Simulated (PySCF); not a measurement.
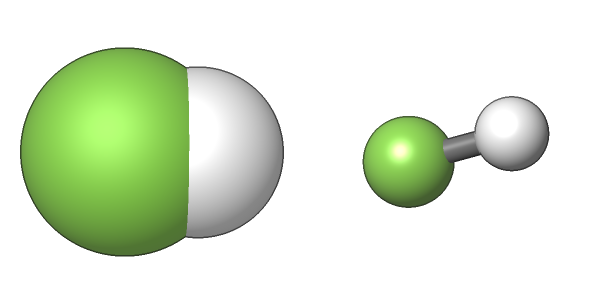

The same structure drawn twice, from different directions. Colours: fluorine green, hydrogen white.

The computed structure is the end point of a PBE0-D4/def2-TZVP optimisation. No frequency run is at hand to confirm it as a minimum.

What does the picture show?

Formula HF. The point group is C∞v.

Timing: the PBE0-D4/def2-TZVP relaxation behind this (2 atoms in its input) needed 1.7 s on 4 threads of Arm Neoverse V1. The host was shared, so the time is rough.
